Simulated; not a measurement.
Molecular dynamics, with input and output: AlN2H7 (part 1 of 3)

System: AlN2H7.
Method: RHF/def2-SVP.

It belongs to a series of runs on one base structure; here: dynamics from the highest image of the converged band. Figures and captions count atoms from 1; the log counts them from 0 in places.

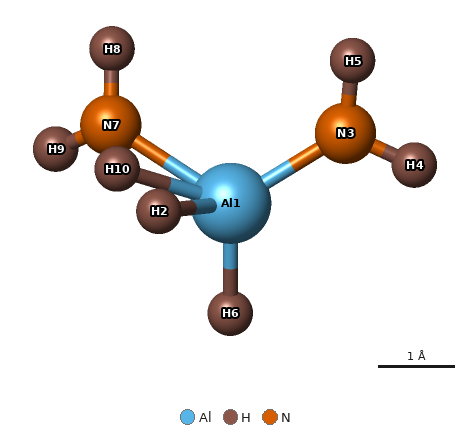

Figure 1. The starting structure (ball-and-stick view, seen at a tilt; atoms are numbered from 1 in the order of the input). Sticks mark near contacts. Bond lengths as drawn: Al–H 1.58 to 1.85 Å, Al–N 1.78 to 1.91 Å and H–N 1.00 to 1.01 Å.

Input
```yaml
crystal:
  periodic: [false, false, false]
  atoms:
    - { symbol: Al, position_ang: [0.11095, 0.396768, -0.099269] }
    - { symbol: H, position_ang: [0.011751, 0.011891, 1.703767] }
    - { symbol: "N", position_ang: [1.684452, -0.009983, -0.823405] }
    - { symbol: H, position_ang: [1.815057, -0.763237, -1.471468] }
    - { symbol: H, position_ang: [2.578303, 0.360285, -0.564019] }
    - { symbol: H, position_ang: [-1.234426, -0.122955, -0.738069] }
    - { symbol: "N", position_ang: [0.009062, 2.095594, 0.776142] }
    - { symbol: H, position_ang: [0.8163, 2.687836, 0.879066] }
    - { symbol: H, position_ang: [-0.814036, 2.671219, 0.713462] }
    - { symbol: H, position_ang: [-0.027715, 1.017483, 1.616595] }
basis:
  gaussian: { orbitals: def2-SVP }
hamiltonian:
  xc: hf
md:
  timestep: 0.5
  n_steps: 200
  ensemble: nve
  temperature: 300.0
  initial_velocities: maxwell_boltzmann
  seed: 11873
```

Run on 2 threads of Arm Neoverse V1, 24 GiB of memory available, shared host.

Launched with:
```bash
dft run input.yaml --threads 2 --pin off --max-ram 3072MiB --backend cpu --events-out ev --progress --plain --runs-dir out
```

The program's output
```
Engine: dft, aarch64-unknown-linux-gnu
Functional definition: HF
  exchange = exact_x
  correlation = 0
873 factors; integrals over basis functions are off by at most 3.0e-4 eV
mean field evaluation 1: about -9648.4200 eV, gradient 4.2e1 eV
mean field evaluation 2: about -9648.4669 eV, gradient 4.2e1 eV
mean field evaluation 4: about -9652.2941 eV, gradient 2.7e0 eV
mean field evaluation 8: about -9652.3272 eV, gradient 1.3e-1 eV
mean field -9652.32724003 eV, -354.7164834889 hartree, gradient 1.7e-5 eV, S^2 0.000000; 0 other end points of the search recorded, 0 dependent functions left out
the calculation of the forces begins
reference -9652.32724003 eV, -354.7164834889 hartree; 17, 17 occupied and 64, 64 virtual orbitals, 873 factors
md step     0: t =     0.00 fs  T =   300.0 K  F+E_penalty+E_count = -9652.32724003 eV  E_kin = 0.310224 eV  conserved = -9652.01701604 eV  (33 SCF iters)
these checks for a lower state are left out or cut short: starts, cluster_reference, orbital_swaps, neighbouring_geometries, increment
873 factors; integrals over basis functions are off by at most 3.3e-4 eV
mean field evaluation 16: about -9652.3075 eV, gradient 1.6e-4 eV
mean field -9652.30752825 eV, -354.7157590942 hartree, gradient 1.8e-5 eV, S^2 0.000000; 0 other end points of the search recorded, 0 dependent functions left out
the calculation of the forces begins
reference -9652.30752825 eV, -354.7157590942 hartree; 17, 17 occupied and 64, 64 virtual orbitals, 873 factors
md step     1: t =     0.50 fs  T =   281.7 K  F+E_penalty+E_count = -9652.30752825 eV  E_kin = 0.291251 eV  conserved = -9652.01627694 eV  (31 SCF iters)
[... from here on the SCF iterations and repeated set-up lines of each step are left out, up to the last step ...]
md step     2: t =     1.00 fs  T =   234.9 K  F+E_penalty+E_count = -9652.25788083 eV  E_kin = 0.242931 eV  conserved = -9652.01495019 eV  (31 SCF iters)
md step     3: t =     1.50 fs  T =   178.7 K  F+E_penalty+E_count = -9652.19841096 eV  E_kin = 0.184791 eV  conserved = -9652.01362040 eV  (32 SCF iters)
md step     4: t =     2.00 fs  T =   132.6 K  F+E_penalty+E_count = -9652.14981633 eV  E_kin = 0.137109 eV  conserved = -9652.01270779 eV  (25 SCF iters)
md step     5: t =     2.50 fs  T =   110.3 K  F+E_penalty+E_count = -9652.12650592 eV  E_kin = 0.114075 eV  conserved = -9652.01243100 eV  (25 SCF iters)
md step     6: t =     3.00 fs  T =   116.1 K  F+E_penalty+E_count = -9652.13289285 eV  E_kin = 0.120060 eV  conserved = -9652.01283302 eV  (25 SCF iters)
md step     7: t =     3.50 fs  T =   143.9 K  F+E_penalty+E_count = -9652.16264432 eV  E_kin = 0.148846 eV  conserved = -9652.01379819 eV  (25 SCF iters)
md step     8: t =     4.00 fs  T =   179.5 K  F+E_penalty+E_count = -9652.20066734 eV  E_kin = 0.185627 eV  conserved = -9652.01504036 eV  (32 SCF iters)
md step     9: t =     4.50 fs  T =   204.8 K  F+E_penalty+E_count = -9652.22791525 eV  E_kin = 0.211823 eV  conserved = -9652.01609206 eV  (32 SCF iters)
md step    10: t =     5.00 fs  T =   205.5 K  F+E_penalty+E_count = -9652.22892876 eV  E_kin = 0.212542 eV  conserved = -9652.01638633 eV  (32 SCF iters)
md step    11: t =     5.50 fs  T =   178.8 K  F+E_penalty+E_count = -9652.20048857 eV  E_kin = 0.184943 eV  conserved = -9652.01554520 eV  (31 SCF iters)
md step    12: t =     6.00 fs  T =   138.2 K  F+E_penalty+E_count = -9652.15677738 eV  E_kin = 0.142956 eV  conserved = -9652.01382141 eV  (31 SCF iters)
md step    13: t =     6.50 fs  T =   108.8 K  F+E_penalty+E_count = -9652.12474739 eV  E_kin = 0.112493 eV  conserved = -9652.01225451 eV  (26 SCF iters)
md step    14: t =     7.00 fs  T =   112.4 K  F+E_penalty+E_count = -9652.12820388 eV  E_kin = 0.116180 eV  conserved = -9652.01202396 eV  (25 SCF iters)
md step    15: t =     7.50 fs  T =   152.0 K  F+E_penalty+E_count = -9652.17050719 eV  E_kin = 0.157141 eV  conserved = -9652.01336599 eV  (26 SCF iters)
md step    16: t =     8.00 fs  T =   208.8 K  F+E_penalty+E_count = -9652.23121577 eV  E_kin = 0.215914 eV  conserved = -9652.01530140 eV  (30 SCF iters)
md step    17: t =     8.50 fs  T =   255.1 K  F+E_penalty+E_count = -9652.28038038 eV  E_kin = 0.263825 eV  conserved = -9652.01655541 eV  (30 SCF iters)
md step    18: t =     9.00 fs  T =   271.8 K  F+E_penalty+E_count = -9652.29763308 eV  E_kin = 0.281095 eV  conserved = -9652.01653772 eV  (30 SCF iters)
md step    19: t =     9.50 fs  T =   257.5 K  F+E_penalty+E_count = -9652.28176624 eV  E_kin = 0.266288 eV  conserved = -9652.01547870 eV  (31 SCF iters)
md step    20: t =    10.00 fs  T =   226.3 K  F+E_penalty+E_count = -9652.24801489 eV  E_kin = 0.234029 eV  conserved = -9652.01398571 eV  (31 SCF iters)
md step    21: t =    10.50 fs  T =   199.6 K  F+E_penalty+E_count = -9652.21906457 eV  E_kin = 0.206442 eV  conserved = -9652.01262263 eV  (31 SCF iters)
md step    22: t =    11.00 fs  T =   197.7 K  F+E_penalty+E_count = -9652.21618018 eV  E_kin = 0.204436 eV  conserved = -9652.01174432 eV  (34 SCF iters)
md step    23: t =    11.50 fs  T =   233.9 K  F+E_penalty+E_count = -9652.25335472 eV  E_kin = 0.241840 eV  conserved = -9652.01151462 eV  (31 SCF iters)
md step    24: t =    12.00 fs  T =   311.9 K  F+E_penalty+E_count = -9652.33453101 eV  E_kin = 0.322545 eV  conserved = -9652.01198610 eV  (30 SCF iters)
md step    25: t =    12.50 fs  T =   425.2 K  F+E_penalty+E_count = -9652.45285863 eV  E_kin = 0.439697 eV  conserved = -9652.01316170 eV  (31 SCF iters)
md step    26: t =    13.00 fs  T =   557.1 K  F+E_penalty+E_count = -9652.59109735 eV  E_kin = 0.576097 eV  conserved = -9652.01500049 eV  (31 SCF iters)
md step    27: t =    13.50 fs  T =   682.5 K  F+E_penalty+E_count = -9652.72305516 eV  E_kin = 0.705714 eV  conserved = -9652.01734093 eV  (30 SCF iters)
md step    28: t =    14.00 fs  T =   771.1 K  F+E_penalty+E_count = -9652.81711888 eV  E_kin = 0.797407 eV  conserved = -9652.01971170 eV  (29 SCF iters)
md step    29: t =    14.50 fs  T =   796.3 K  F+E_penalty+E_count = -9652.84447167 eV  E_kin = 0.823427 eV  conserved = -9652.02104442 eV  (30 SCF iters)
md step    30: t =    15.00 fs  T =   750.3 K  F+E_penalty+E_count = -9652.79551891 eV  E_kin = 0.775869 eV  conserved = -9652.01965039 eV  (30 SCF iters)
md step    31: t =    15.50 fs  T =   665.6 K  F+E_penalty+E_count = -9652.70290509 eV  E_kin = 0.688304 eV  conserved = -9652.01460154 eV  (30 SCF iters)
md step    32: t =    16.00 fs  T =   619.1 K  F+E_penalty+E_count = -9652.64903764 eV  E_kin = 0.640187 eV  conserved = -9652.00885068 eV  (30 SCF iters)
md step    33: t =    16.50 fs  T =   686.2 K  F+E_penalty+E_count = -9652.71827868 eV  E_kin = 0.709561 eV  conserved = -9652.00871738 eV  (30 SCF iters)
md step    34: t =    17.00 fs  T =   865.5 K  F+E_penalty+E_count = -9652.91049552 eV  E_kin = 0.895038 eV  conserved = -9652.01545783 eV  (30 SCF iters)
md step    35: t =    17.50 fs  T =  1067.7 K  F+E_penalty+E_count = -9653.12662455 eV  E_kin = 1.104136 eV  conserved = -9652.02248853 eV  (30 SCF iters)
md step    36: t =    18.00 fs  T =  1193.5 K  F+E_penalty+E_count = -9653.25868999 eV  E_kin = 1.234146 eV  conserved = -9652.02454354 eV  (30 SCF iters)
md step    37: t =    18.50 fs  T =  1204.4 K  F+E_penalty+E_count = -9653.26758688 eV  E_kin = 1.245429 eV  conserved = -9652.02215760 eV  (30 SCF iters)
md step    38: t =    19.00 fs  T =  1125.5 K  F+E_penalty+E_count = -9653.18200133 eV  E_kin = 1.163854 eV  conserved = -9652.01814706 eV  (30 SCF iters)
md step    39: t =    19.50 fs  T =  1010.5 K  F+E_penalty+E_count = -9653.05946998 eV  E_kin = 1.044929 eV  conserved = -9652.01454095 eV  (30 SCF iters)
md step    40: t =    20.00 fs  T =   911.5 K  F+E_penalty+E_count = -9652.95475053 eV  E_kin = 0.942606 eV  conserved = -9652.01214451 eV  (31 SCF iters)
md step    41: t =    20.50 fs  T =   865.0 K  F+E_penalty+E_count = -9652.90553546 eV  E_kin = 0.894477 eV  conserved = -9652.01105825 eV  (30 SCF iters)
md step    42: t =    21.00 fs  T =   888.0 K  F+E_penalty+E_count = -9652.92941231 eV  E_kin = 0.918284 eV  conserved = -9652.01112868 eV  (31 SCF iters)
md step    43: t =    21.50 fs  T =   979.9 K  F+E_penalty+E_count = -9653.02550505 eV  E_kin = 1.013341 eV  conserved = -9652.01216414 eV  (30 SCF iters)
md step    44: t =    22.00 fs  T =  1125.0 K  F+E_penalty+E_count = -9653.17732972 eV  E_kin = 1.163331 eV  conserved = -9652.01399881 eV  (30 SCF iters)
md step    45: t =    22.50 fs  T =  1295.1 K  F+E_penalty+E_count = -9653.35572344 eV  E_kin = 1.339248 eV  conserved = -9652.01647517 eV  (34 SCF iters)
md step    46: t =    23.00 fs  T =  1453.2 K  F+E_penalty+E_count = -9653.52205618 eV  E_kin = 1.502701 eV  conserved = -9652.01935494 eV  (30 SCF iters)
md step    47: t =    23.50 fs  T =  1558.0 K  F+E_penalty+E_count = -9653.63318669 eV  E_kin = 1.611113 eV  conserved = -9652.02207341 eV  (30 SCF iters)
md step    48: t =    24.00 fs  T =  1575.0 K  F+E_penalty+E_count = -9653.65192426 eV  E_kin = 1.628646 eV  conserved = -9652.02327836 eV  (30 SCF iters)
md step    49: t =    24.50 fs  T =  1497.1 K  F+E_penalty+E_count = -9653.56892693 eV  E_kin = 1.548157 eV  conserved = -9652.02076961 eV  (30 SCF iters)
md step    50: t =    25.00 fs  T =  1372.5 K  F+E_penalty+E_count = -9653.43313925 eV  E_kin = 1.419223 eV  conserved = -9652.01391588 eV  (30 SCF iters)
md step    51: t =    25.50 fs  T =  1300.2 K  F+E_penalty+E_count = -9653.35256234 eV  E_kin = 1.344539 eV  conserved = -9652.00802368 eV  (30 SCF iters)
md step    52: t =    26.00 fs  T =  1356.2 K  F+E_penalty+E_count = -9653.41299941 eV  E_kin = 1.402471 eV  conserved = -9652.01052856 eV  (30 SCF iters)
md step    53: t =    26.50 fs  T =  1507.6 K  F+E_penalty+E_count = -9653.57807991 eV  E_kin = 1.558998 eV  conserved = -9652.01908174 eV  (30 SCF iters)
md step    54: t =    27.00 fs  T =  1640.7 K  F+E_penalty+E_count = -9653.72140055 eV  E_kin = 1.696637 eV  conserved = -9652.02476344 eV  (30 SCF iters)
md step    55: t =    27.50 fs  T =  1668.7 K  F+E_penalty+E_count = -9653.75000832 eV  E_kin = 1.725597 eV  conserved = -9652.02441178 eV  (30 SCF iters)
md step    56: t =    28.00 fs  T =  1583.1 K  F+E_penalty+E_count = -9653.65778235 eV  E_kin = 1.637099 eV  conserved = -9652.02068325 eV  (30 SCF iters)
md step    57: t =    28.50 fs  T =  1428.6 K  F+E_penalty+E_count = -9653.49386301 eV  E_kin = 1.477268 eV  conserved = -9652.01659462 eV  (31 SCF iters)
md step    58: t =    29.00 fs  T =  1261.6 K  F+E_penalty+E_count = -9653.31813906 eV  E_kin = 1.304596 eV  conserved = -9652.01354328 eV  (31 SCF iters)
md step    59: t =    29.50 fs  T =  1127.4 K  F+E_penalty+E_count = -9653.17761554 eV  E_kin = 1.165825 eV  conserved = -9652.01179073 eV  (31 SCF iters)
md step    60: t =    30.00 fs  T =  1053.1 K  F+E_penalty+E_count = -9653.10019763 eV  E_kin = 1.089016 eV  conserved = -9652.01118194 eV  (31 SCF iters)
md step    61: t =    30.50 fs  T =  1048.6 K  F+E_penalty+E_count = -9653.09586259 eV  E_kin = 1.084347 eV  conserved = -9652.01151530 eV  (31 SCF iters)
md step    62: t =    31.00 fs  T =  1108.9 K  F+E_penalty+E_count = -9653.15932658 eV  E_kin = 1.146652 eV  conserved = -9652.01267450 eV  (31 SCF iters)
md step    63: t =    31.50 fs  T =  1215.9 K  F+E_penalty+E_count = -9653.27195772 eV  E_kin = 1.257321 eV  conserved = -9652.01463687 eV  (31 SCF iters)
md step    64: t =    32.00 fs  T =  1339.6 K  F+E_penalty+E_count = -9653.40268998 eV  E_kin = 1.385299 eV  conserved = -9652.01739114 eV  (31 SCF iters)
md step    65: t =    32.50 fs  T =  1439.6 K  F+E_penalty+E_count = -9653.50932936 eV  E_kin = 1.488653 eV  conserved = -9652.02067675 eV  (31 SCF iters)
md step    66: t =    33.00 fs  T =  1470.8 K  F+E_penalty+E_count = -9653.54439624 eV  E_kin = 1.520970 eV  conserved = -9652.02342602 eV  (31 SCF iters)
md step    67: t =    33.50 fs  T =  1402.4 K  F+E_penalty+E_count = -9653.47345482 eV  E_kin = 1.450241 eV  conserved = -9652.02321337 eV  (31 SCF iters)
md step    68: t =    34.00 fs  T =  1250.9 K  F+E_penalty+E_count = -9653.31109446 eV  E_kin = 1.293479 eV  conserved = -9652.01761530 eV  (35 SCF iters)
md step    69: t =    34.50 fs  T =  1102.4 K  F+E_penalty+E_count = -9653.14937520 eV  E_kin = 1.139997 eV  conserved = -9652.00937775 eV  (31 SCF iters)
md step    70: t =    35.00 fs  T =  1065.3 K  F+E_penalty+E_count = -9653.10925001 eV  E_kin = 1.101645 eV  conserved = -9652.00760516 eV  (31 SCF iters)
md step    71: t =    35.50 fs  T =  1160.2 K  F+E_penalty+E_count = -9653.21489752 eV  E_kin = 1.199791 eV  conserved = -9652.01510649 eV  (32 SCF iters)
md step    72: t =    36.00 fs  T =  1290.6 K  F+E_penalty+E_count = -9653.35768830 eV  E_kin = 1.334548 eV  conserved = -9652.02313990 eV  (32 SCF iters)
md step    73: t =    36.50 fs  T =  1342.3 K  F+E_penalty+E_count = -9653.41320398 eV  E_kin = 1.388060 eV  conserved = -9652.02514396 eV  (32 SCF iters)
md step    74: t =    37.00 fs  T =  1273.6 K  F+E_penalty+E_count = -9653.33932021 eV  E_kin = 1.316984 eV  conserved = -9652.02233660 eV  (32 SCF iters)
md step    75: t =    37.50 fs  T =  1112.4 K  F+E_penalty+E_count = -9653.16847763 eV  E_kin = 1.150350 eV  conserved = -9652.01812744 eV  (32 SCF iters)
md step    76: t =    38.00 fs  T =   914.5 K  F+E_penalty+E_count = -9652.96018756 eV  E_kin = 0.945668 eV  conserved = -9652.01451931 eV  (32 SCF iters)
md step    77: t =    38.50 fs  T =   731.9 K  F+E_penalty+E_count = -9652.76890309 eV  E_kin = 0.756795 eV  conserved = -9652.01210791 eV  (31 SCF iters)
md step    78: t =    39.00 fs  T =   601.1 K  F+E_penalty+E_count = -9652.63242854 eV  E_kin = 0.621557 eV  conserved = -9652.01087197 eV  (32 SCF iters)
md step    79: t =    39.50 fs  T =   541.5 K  F+E_penalty+E_count = -9652.57062936 eV  E_kin = 0.559967 eV  conserved = -9652.01066281 eV  (26 SCF iters)
md step    80: t =    40.00 fs  T =   556.6 K  F+E_penalty+E_count = -9652.58699244 eV  E_kin = 0.575604 eV  conserved = -9652.01138853 eV  (32 SCF iters)
md step    81: t =    40.50 fs  T =   635.2 K  F+E_penalty+E_count = -9652.66990908 eV  E_kin = 0.656859 eV  conserved = -9652.01305048 eV  (31 SCF iters)
md step    82: t =    41.00 fs  T =   751.7 K  F+E_penalty+E_count = -9652.79303114 eV  E_kin = 0.777353 eV  conserved = -9652.01567857 eV  (32 SCF iters)
md step    83: t =    41.50 fs  T =   867.1 K  F+E_penalty+E_count = -9652.91575749 eV  E_kin = 0.896620 eV  conserved = -9652.01913725 eV  (32 SCF iters)
md step    84: t =    42.00 fs  T =   932.5 K  F+E_penalty+E_count = -9652.98699551 eV  E_kin = 0.964293 eV  conserved = -9652.02270290 eV  (32 SCF iters)
md step    85: t =    42.50 fs  T =   903.4 K  F+E_penalty+E_count = -9652.95859524 eV  E_kin = 0.934181 eV  conserved = -9652.02441417 eV  (32 SCF iters)
md step    86: t =    43.00 fs  T =   769.2 K  F+E_penalty+E_count = -9652.81662443 eV  E_kin = 0.795415 eV  conserved = -9652.02120958 eV  (32 SCF iters)
md step    87: t =    43.50 fs  T =   590.3 K  F+E_penalty+E_count = -9652.62306396 eV  E_kin = 0.610405 eV  conserved = -9652.01265892 eV  (31 SCF iters)
md step    88: t =    44.00 fs  T =   488.1 K  F+E_penalty+E_count = -9652.51096077 eV  E_kin = 0.504716 eV  conserved = -9652.00624492 eV  (31 SCF iters)
md step    89: t =    44.50 fs  T =   544.3 K  F+E_penalty+E_count = -9652.57305412 eV  E_kin = 0.562842 eV  conserved = -9652.01021246 eV  (32 SCF iters)
```

The run behind this (10 atoms in its input) took 1.8 min of wall time on 2 threads of Arm Neoverse V1. The machine was shared, and the program was a development build.
